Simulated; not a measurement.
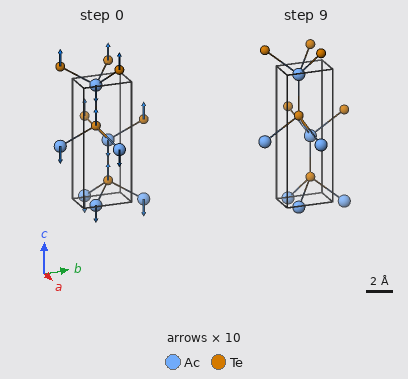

The structure of a crystal of AcTe (built on the wurtzite type) (coarse preliminary run) before (left) and after (right) a relaxation, at one scale. The blue arrows give the displacements (the part carried along by the change of the cell is left out), 10 times their true length.

A ball-and-stick model of the cell of the calculation, seen slightly off an axis.

Case: volume 47.361 Å^3/atom.

Computed with DFT PBEsol, scalar-relativistic, plane waves, PAW. (plane-wave cutoff 600 eV; k-point mesh 4 × 4 × 2; occupations gaussian; smearing width 0.05 eV; no spin polarisation; cell relaxed at fixed volume; force threshold 0.04 eV/Å; at most 40 steps)

Summarise the run.

The energy falls by 21.0 meV per atom in 7 accepted moves (9 points after the start). The largest force component goes from 0.065 to 0.014 eV/Å. Pressure: 0.68 GPa at the start and −1.38 GPa at the end. The line search rejected the trial step at point 5 of the run. The SCF was repeated once at an unchanged geometry on a basis and grid sized afresh for the cell, which shifted the energy by less than 0.05 meV per atom at most. The largest moves relative to the cell, 0.14 Å, are those of Ac and Te atoms. By element the largest moves are Ac 0.14 Å, Te 0.14 Å. The drawn cell changes at constant volume: a = b 4.832 → 4.598 Å (−4.8 %), c 9.371 → 10.348 Å (+10.4 %). Some distances before and after: Ac–Te 3.183 → 3.305 Å, Ac–Te 3.153 → 3.204 Å. Bond angles that change, for instance: Ac–Te–Ac 98.8° → 88.1°, Te–Ac–Te 98.8° → 88.1°, Ac–Te–Ac 118.8° → 126.6°. The space group stays P6_3mc (No. 186). The run took roughly 3 core-minutes on a shared host.
